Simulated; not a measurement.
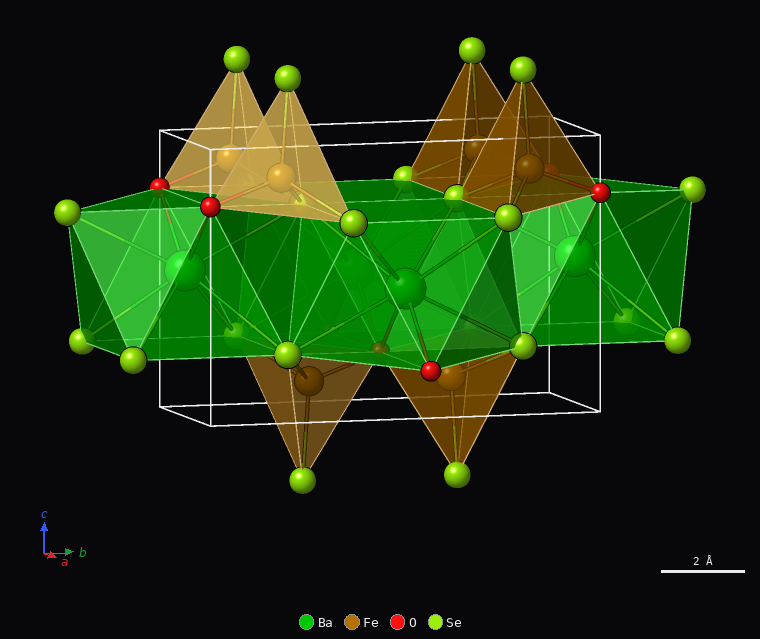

Fig. 1: The starting structure (polyhedral view of the cell of the calculation, seen slightly off an axis; polyhedra are completed across the faces of the cell). An atom can appear more than once, as a periodic image.

## Geometry relaxation, with input and output: BaFe$_{2}$Se$_{2}$O (part 1 of 3)

System: BaFe$_{2}$Se$_{2}$O (Pmmn, 12 atoms in the cell).
Method: DFT PBE, scalar-relativistic, plane waves, PAW, spin-polarised.

Figures and captions count atoms from 1; the log counts them from 0 in places.

### Log
```
Warning: output.stress: scf.convergence.dr2_threshold = 1e-7 eV (the SCF's general default) is looser than the 1.2e-9 eV advised for a printed stress (1e-10 eV for each atom of the cell: 12). What an SCF threshold leaves in a stress goes as its square root, and in the free energy as the threshold itself, and one threshold admits the most on a small cell: of the crystals measured, under no hybrid functional and no lock of the moments, on runs that ended without the residual-converged pass, on stresses that held no estimate of that error, the worst erred by over 100 MPa in a component at 1e-7 eV an atom and by under 5 at 1e-10. Every solve of this run answers to scf.convergence.dr2_threshold, and the tensor of one is reported: a single SCF on the reported geometry and on this run's grids (its basis.xc_grid and basis.ecutrho_ratio typed), with scf.convergence.dr2_threshold at 1.2e-9 eV or tighter, prints it and tightens no other solve. Else set scf.convergence.dr2_threshold to 1.2e-9 eV or tighter. The threshold is an SCF's pass mark: one that does not reach it within its budget of iterations ends unconverged, or closes short of it on a stop that the run arms, and scf.convergence.dr2_threshold's page says what that costs each kind of run
Ba: output.efg is read without spin–orbit coupling, which moves field gradients at and beside such atoms by some per cent and up to a factor of two; PAW files take it under magnetization.noncollinear and magnetization.spin_orbit
Engine: dft, x86_64-unknown-linux-gnu
Pseudopotentials: kind: paw
Pseudopotential: Ba, paw, valence charge 10, recommended cutoff 420 eV (normal), Ba.paw
Pseudopotential: Fe, paw, valence charge 16, recommended cutoff 420 eV (normal), Fe.paw
Pseudopotential: O, paw, valence charge 6, recommended cutoff 420 eV (normal), O.paw
Pseudopotential: Se, paw, valence charge 16, recommended cutoff 420 eV (normal), Se.paw
Functional definition: PBE
  parameter kappa = 0.804
  parameter beta = 0.06672455060314922
  exchange = pbe_x(kappa = kappa, mu = beta*pi^2/3)
  correlation = pbe_c(beta = beta)
Crystal: 12 atoms, lattice volume = 273.586 Å³
Basis set: ecut = 420 eV, 5339 PW (Γ), exchange–correlation on 60×144×90 points (8 copies of the dense FFT grid, shifted against one another)
Bands: 104, of which v1, the nominal top of the filled ones, is band 80 counted from 1 (79 counted from 0)
Symmetry: 4 space group operations
Space group: P21/m (ITA 11), of the structure as read, at distance tolerance 6.5e-5 Å
Magnetic group: BNS 59.410 (UNI 508), of the structure as read, at distance tolerance 6.5e-5 Å
k-points: 40 of 96
Non-local potential: Ba, projectors of the file, l = 0: 3, l = 1: 2, l = 2: 2, l = 3: 2
Non-local potential: Fe, projectors of the file, l = 0: 3, l = 1: 2, l = 2: 3, l = 3: 1
Non-local potential: O, projectors of the file, l = 0: 2, l = 1: 2, l = 2: 1
Non-local potential: Se, projectors of the file, l = 0: 2, l = 1: 2, l = 2: 3, l = 3: 1
PAW form: soft (Blöchl's): semilocal exchange-correlation on the pseudo side does not see the compensation charge
PAW one-centre angular grid: Ba, 194 points (default); XC on 64 Gauss nodes
PAW one-centre angular grid: Fe, 590 points (default); XC on 64 Gauss nodes
PAW one-centre angular grid: O, 110 points (default); XC on 64 Gauss nodes
PAW one-centre angular grid: Se, 590 points (default); XC on 64 Gauss nodes
Initial density: superposition of atomic densities (chi_scale 0.1, normalization cell, long waves kept (reshape's long-wave potential 0.17 eV rms))
Starting moments: Σ|m| = 12.68 μB on 4 of 12 sites
Starting magnetic order: altermagnet, d-wave, planar spin-momentum locking; spin-degenerate planes through Γ normal to [0 0 1], [0 1 0] of the run's lattice
Initial wavefunctions: pseudopotential atomic-orbital guess
Functional: x = pbe(κ = 0.804, μ = 0.2195149727645171), c = pbe(β = 0.06672455060314922)
SCF iter   1: F=—  HF=-52846.831998 eV  |F-HF|=—  |Δ(HF+E_count)|=         —  Δρ=4.64e-2 (↑4.64e-2 ↓4.64e-2)  dr2=4.06e1  dr2_m=1.24e0  M=-0.000 μB ∫|m|=14.360 μB  β_m=0.30  ethr=3.10e-3  ⟨swp⟩=7.2  Hψ=36219  notcnv=0  defer=432
Mixer restart at iter 1: flushing history
preconditioner: auto → Resta (q_TF=auto, 2.495 Å⁻¹)  ε∞=6.4  [insulator: Δε(μ)=0.123 eV  Ē_g=8.887 eV  σ=0.050 eV  W_gap=0.91  n_scr=76 (ndim 8)  ℏωp=20.6 eV  f_vac=0.032  D(μ)=1.28/eV (n_scr^D=2)  ε∞_Penn≈6.4]
spin=Collinear: Resta preconditioning applied to the charge; magnetization (m = ρ↑ − ρ↓) channel mixes plain (no charge-response kernel on spin).
SCF iter   2: F=—  HF=-52840.950491 eV  |F-HF|=—  |Δ(HF+E_count)|=    5.88e0  Δρ=2.66e-2 (↑2.66e-2 ↓2.66e-2)  dr2=8.21e0  dr2_m=1.26e0  M=-0.001 μB ∫|m|=14.758 μB  β_m=0.39  ethr=3.10e-3  ⟨swp⟩=3.0  Hψ=14172  notcnv=0  defer=1284
preconditioner: auto → Kerker (q_TF=auto, 2.495 Å⁻¹)  [metal: Δε(μ)=0.023 eV  Ē_g=9.237 eV  σ=0.050 eV  W_gap=0.26  n_scr=76 (ndim 8)  ℏωp=20.6 eV  f_vac=0.034  D(μ)=7.32/eV (n_scr^D=56)]
spin=Collinear: Kerker preconditioning applied to the charge; magnetization (m = ρ↑ − ρ↓) channel mixes plain (no charge-response kernel on spin).
SCF iter   3: F=—  HF=-52840.544370 eV  |F-HF|=—  |Δ(HF+E_count)|=   4.06e-1  Δρ=1.39e-2 (↑1.39e-2 ↓1.39e-2)  dr2=2.90e0  dr2_m=2.88e-1  M=0.000 μB ∫|m|=14.851 μB  β_m=0.51  ethr=3.10e-3  ⟨swp⟩=2.1  Hψ=9488  notcnv=0  defer=1278
SCF iter   4: F=—  HF=-52840.631894 eV  |F-HF|=—  |Δ(HF+E_count)|=   8.75e-2  Δρ=5.27e-3 (↑5.24e-3 ↓5.27e-3)  dr2=4.94e-1  dr2_m=2.40e-2  M=-0.001 μB ∫|m|=14.870 μB  β_m=0.76  ethr=1.81e-3  ⟨swp⟩=2.9  Hψ=11586  notcnv=0  defer=1278
SCF iter   5: F=—  HF=-52840.597878 eV  |F-HF|=—  |Δ(HF+E_count)|=   3.40e-2  Δρ=3.86e-3 (↑3.85e-3 ↓3.86e-3)  dr2=1.58e-1  dr2_m=8.08e-4  M=0.005 μB ∫|m|=14.813 μB  β_m=0.79  ethr=3.09e-4  ⟨swp⟩=3.0  Hψ=16068  notcnv=0  defer=1276
SCF iter   6: F=—  HF=-52840.610019 eV  |F-HF|=—  |Δ(HF+E_count)|=         —  Δρ=2.28e-3 (↑2.24e-3 ↓2.28e-3)  dr2=7.49e-2  dr2_m=1.89e-4  M=-0.007 μB ∫|m|=14.788 μB  β_m=0.79  ethr=9.87e-5  ⟨swp⟩=3.0  Hψ=16406  notcnv=0  defer=1276
SCF iter   7: F=—  HF=-52840.602248 eV  |F-HF|=—  |Δ(HF+E_count)|=   7.77e-3  Δρ=1.88e-3 (↑1.71e-3 ↓1.88e-3)  dr2=3.20e-2  dr2_m=6.90e-4  M=0.006 μB ∫|m|=14.842 μB  β_m=0.74  ethr=4.68e-5  ⟨swp⟩=2.5  Hψ=14995  notcnv=0  defer=1276
SCF iter   8: F=—  HF=-52840.606066 eV  |F-HF|=—  |Δ(HF+E_count)|=   3.82e-3  Δρ=5.70e-4 (↑5.70e-4 ↓5.26e-4)  dr2=7.62e-3  dr2_m=1.09e-4  M=-0.001 μB ∫|m|=14.824 μB  β_m=0.87  ethr=2.00e-5  ⟨swp⟩=2.0  Hψ=12969  notcnv=0  defer=1276
SCF iter   9: F=—  HF=-52840.612873 eV  |F-HF|=—  |Δ(HF+E_count)|=   6.81e-3  Δρ=4.62e-4 (↑4.62e-4 ↓3.96e-4)  dr2=2.41e-3  dr2_m=2.30e-5  M=0.007 μB ∫|m|=14.824 μB  β_m=0.73  ethr=4.76e-6  ⟨swp⟩=2.2  Hψ=15223  notcnv=0  defer=1276
SCF iter  10: F=—  HF=-52840.614024 eV  |F-HF|=—  |Δ(HF+E_count)|=   1.15e-3  Δρ=2.22e-4 (↑1.87e-4 ↓2.22e-4)  dr2=5.42e-4  dr2_m=8.11e-6  M=-0.002 μB ∫|m|=14.827 μB  β_m=0.78  ethr=1.50e-6  ⟨swp⟩=2.0  Hψ=14951  notcnv=0  defer=1276
SCF iter  11: F=—  HF=-52840.614595 eV  |F-HF|=—  |Δ(HF+E_count)|=   5.71e-4  Δρ=1.21e-4 (↑1.21e-4 ↓1.06e-4)  dr2=1.49e-4  dr2_m=2.16e-6  M=0.001 μB ∫|m|=14.826 μB  β_m=0.69  ethr=3.39e-7  ⟨swp⟩=2.0  Hψ=14651  notcnv=0  defer=1276
SCF iter  12: F=—  HF=-52840.614699 eV  |F-HF|=—  |Δ(HF+E_count)|=   1.04e-4  Δρ=4.27e-5 (↑4.27e-5 ↓4.07e-5)  dr2=2.94e-5  dr2_m=8.32e-7  M=-0.001 μB ∫|m|=14.826 μB  β_m=0.84  ethr=9.33e-8  ⟨swp⟩=2.0  Hψ=13875  notcnv=0  defer=1276
SCF iter  13: F=—  HF=-52840.614725 eV  |F-HF|=—  |Δ(HF+E_count)|=   2.67e-5  Δρ=3.73e-5 (↑3.28e-5 ↓3.73e-5)  dr2=1.54e-5  dr2_m=1.86e-7  M=-0.001 μB ∫|m|=14.826 μB  β_m=0.79  ethr=1.84e-8  ⟨swp⟩=2.0  Hψ=14022  notcnv=0  defer=1276
SCF iter  14: F=—  HF=-52840.614727 eV  |F-HF|=—  |Δ(HF+E_count)|=   1.87e-6  Δρ=2.08e-5 (↑2.08e-5 ↓1.34e-5)  dr2=3.51e-6  dr2_m=1.91e-7  M=0.000 μB ∫|m|=14.826 μB  β_m=0.90  ethr=9.61e-9  ⟨swp⟩=2.0  Hψ=14041  notcnv=0  defer=1276
SCF iter  15: F=—  HF=-52840.614729 eV  |F-HF|=—  |Δ(HF+E_count)|=   1.57e-6  Δρ=1.63e-5 (↑1.63e-5 ↓7.85e-6)  dr2=2.16e-6  dr2_m=9.76e-8  M=0.000 μB ∫|m|=14.826 μB  β_m=0.95  ethr=2.19e-9  ⟨swp⟩=2.0  Hψ=11743  notcnv=0  defer=1276
SCF iter  16: F=—  HF=-52840.614730 eV  |F-HF|=—  |Δ(HF+E_count)|=   8.36e-7  Δρ=2.39e-5 (↑2.39e-5 ↓8.89e-6)  dr2=2.60e-6  dr2_m=2.98e-7  M=-0.001 μB ∫|m|=14.826 μB  β_m=0.77  ethr=1.35e-9  ⟨swp⟩=2.0  Hψ=13458  notcnv=0  defer=1276
SCF iter  17: F=—  HF=-52840.614729 eV  |F-HF|=—  |Δ(HF+E_count)|=   1.48e-7  Δρ=8.07e-6 (↑3.79e-6 ↓8.07e-6)  dr2=2.76e-7  dr2_m=3.80e-8  M=-0.000 μB ∫|m|=14.826 μB  β_m=0.75  ethr=1.35e-9  ⟨swp⟩=2.0  Hψ=11188  notcnv=0  defer=1276
SCF iter  18: F=—  HF=-52840.614730 eV  |F-HF|=—  |Δ(HF+E_count)|=   1.30e-7  Δρ=2.06e-5 (↑1.72e-5 ↓2.06e-5)  dr2=3.93e-6  dr2_m=4.34e-7  M=-0.001 μB ∫|m|=14.826 μB  β_m=0.88  ethr=1.73e-10  ⟨swp⟩=2.0  Hψ=12133  notcnv=0  defer=1276
SCF iter  19: F=-52840.614729 eV  HF=-52840.614730 eV  |F-HF|=1.78e-7  |Δ(HF+E_count)|=   2.08e-8  Δρ=4.27e-6 (↑2.84e-6 ↓4.27e-6)  dr2=1.85e-7  dr2_m=1.23e-8  M=-0.000 μB ∫|m|=14.826 μB  ethr=1.73e-10  ⟨swp⟩=13.1  Hψ=43537  notcnv=0
SCF 1 converged in 19 iterations: F = -52840.614729 eV  dr2 = 1.85e-7
  greatest PAW one-centre occupation: 1.004 electrons in one spin orbital (limit 2), on the Fe atom at site 5 (counted from 0), in its partial waves of l = 1
relax step   1: F+E_penalty+E_count = -52840.61472937 eV  Δ(F+E_penalty+E_count) = +0.000e0 eV  max|allowed force component| = 3.929e-1 eV/Å  Δτ_max = 0.0000 Å  (19 SCF iters, dr2 threshold 2.50e-6 eV, accepted)
Initial density: handed on by an earlier stage of this run
Starting moments: Σ|m| = 12.68 μB on 4 of 12 sites; this step starts from the density that it was given
Initial wavefunctions: those handed on with the density
iter 1 solved again at ethr=1.13e-5 eV; its pass at ethr=3.10e-3 eV (dr2=1.81e-2 eV) is discarded
SCF iter   1: F=—  HF=-52840.655741 eV  |F-HF|=—  |Δ(HF+E_count)|=         —  Δρ=1.91e-3 (↑1.91e-3 ↓1.91e-3)  dr2=1.80e-2  dr2_m=4.86e-3  M=-0.001 μB ∫|m|=14.842 μB  β_m=0.65  ethr=1.13e-5  ⟨swp⟩=2.0  Hψ=24972  notcnv=0  defer=1276
preconditioner: auto → Kerker (q_TF=auto, 2.021 Å⁻¹)  [metal: Δε(μ)=0.001 eV  Ē_g=9.569 eV  σ=0.050 eV  W_gap=0.01  n_scr=44 (ndim 8)  ℏωp=20.6 eV  f_vac=0.079  D(μ)=11.61/eV (n_scr^D=102)]
spin=Collinear: Kerker preconditioning applied to the charge; magnetization (m = ρ↑ − ρ↓) channel mixes plain (no charge-response kernel on spin).
SCF iter   2: F=—  HF=-52840.656629 eV  |F-HF|=—  |Δ(HF+E_count)|=   8.88e-4  Δρ=7.99e-4 (↑7.99e-4 ↓7.98e-4)  dr2=5.24e-3  dr2_m=7.80e-4  M=-0.001 μB ∫|m|=14.838 μB  β_m=0.65  ethr=1.13e-5  ⟨swp⟩=1.6  Hψ=8569  notcnv=0  defer=1276
SCF iter   3: F=—  HF=-52840.656545 eV  |F-HF|=—  |Δ(HF+E_count)|=   8.37e-5  Δρ=3.29e-4 (↑3.29e-4 ↓3.29e-4)  dr2=1.13e-3  dr2_m=5.57e-5  M=-0.001 μB ∫|m|=14.843 μB  β_m=0.62  ethr=3.28e-6  ⟨swp⟩=2.0  Hψ=10812  notcnv=0  defer=1276
SCF iter   4: F=—  HF=-52840.656409 eV  |F-HF|=—  |Δ(HF+E_count)|=   1.36e-4  Δρ=1.80e-4 (↑1.80e-4 ↓1.80e-4)  dr2=2.15e-4  dr2_m=2.95e-5  M=-0.001 μB ∫|m|=14.838 μB  β_m=0.80  ethr=7.07e-7  ⟨swp⟩=2.0  Hψ=13848  notcnv=0  defer=1276
SCF iter   5: F=—  HF=-52840.656453 eV  |F-HF|=—  |Δ(HF+E_count)|=   4.44e-5  Δρ=7.73e-5 (↑7.67e-5 ↓7.73e-5)  dr2=4.29e-5  dr2_m=4.01e-6  M=-0.001 μB ∫|m|=14.840 μB  β_m=0.81  ethr=1.34e-7  ⟨swp⟩=2.0  Hψ=12974  notcnv=0  defer=1276
SCF iter   6: F=—  HF=-52840.656470 eV  |F-HF|=—  |Δ(HF+E_count)|=   1.63e-5  Δρ=5.12e-5 (↑5.12e-5 ↓4.99e-5)  dr2=1.26e-5  dr2_m=1.48e-6  M=-0.001 μB ∫|m|=14.840 μB  β_m=0.71  ethr=2.68e-8  ⟨swp⟩=2.0  Hψ=14742  notcnv=0  defer=1276
SCF iter   7: F=-52840.656465 eV  HF=-52840.656469 eV  |F-HF|=4.18e-6  |Δ(HF+E_count)|=   2.15e-7  Δρ=3.24e-5 (↑1.46e-5 ↓3.24e-5)  dr2=6.51e-6  dr2_m=7.03e-7  M=0.001 μB ∫|m|=14.840 μB  ethr=6.03e-9  ⟨swp⟩=11.8  Hψ=42611  notcnv=0
SCF 2 converged in 7 iterations: F = -52840.656465 eV  dr2 = 6.51e-6
[... from here on the iterations of each SCF are left out, up to the last one ...]
relax step   2: F+E_penalty+E_count = -52840.65646524 eV  Δ(F+E_penalty+E_count) = -4.174e-2 eV  max|allowed force component| = 1.638e-1 eV/Å  Δτ_max = 0.0504 Å  (7 SCF iters, dr2 threshold 9.65e-6 eV, accepted)
preconditioner: auto → Kerker (q_TF=auto, 2.021 Å⁻¹)  [metal: Δε(μ)=0.001 eV  Ē_g=9.545 eV  σ=0.050 eV  W_gap=0.01  n_scr=44 (ndim 8)  ℏωp=20.6 eV  f_vac=0.078  D(μ)=11.53/eV (n_scr^D=102)]
spin=Collinear: Kerker preconditioning applied to the charge; magnetization (m = ρ↑ − ρ↓) channel mixes plain (no charge-response kernel on spin).
SCF 3 converged in 13 iterations: F = -52840.669475 eV  dr2 = 9.12e-8
relax step   3: F+E_penalty+E_count = -52840.66947548 eV  Δ(F+E_penalty+E_count) = -1.301e-2 eV  max|allowed force component| = 1.121e-1 eV/Å  Δτ_max = 0.0548 Å  (13 SCF iters, dr2 threshold 1.68e-6 eV, accepted)
preconditioner: auto → Kerker (q_TF=auto, 2.021 Å⁻¹)  [metal: Δε(μ)=0.010 eV  Ē_g=9.578 eV  σ=0.050 eV  W_gap=0.11  n_scr=44 (ndim 8)  ℏωp=20.6 eV  f_vac=0.077  D(μ)=11.28/eV (n_scr^D=102)]
spin=Collinear: Kerker preconditioning applied to the charge; magnetization (m = ρ↑ − ρ↓) channel mixes plain (no charge-response kernel on spin).
SCF 4 converged in 9 iterations: F = -52840.670061 eV  dr2 = 1.64e-7
```

Time and hardware: the PBE relaxation behind this (12 atoms in its input) needed 14 min of wall time on 4 threads of Intel Xeon at 2.5 GHz (Skylake/Cascade Lake), with a peak memory of 2.1 GiB. Command: `dft run input.yaml --threads 4 --pin off --max-ram 10240MiB --backend cpu --events-out ev --progress --plain --runs-dir out`. The host was shared, and the program was a development build.
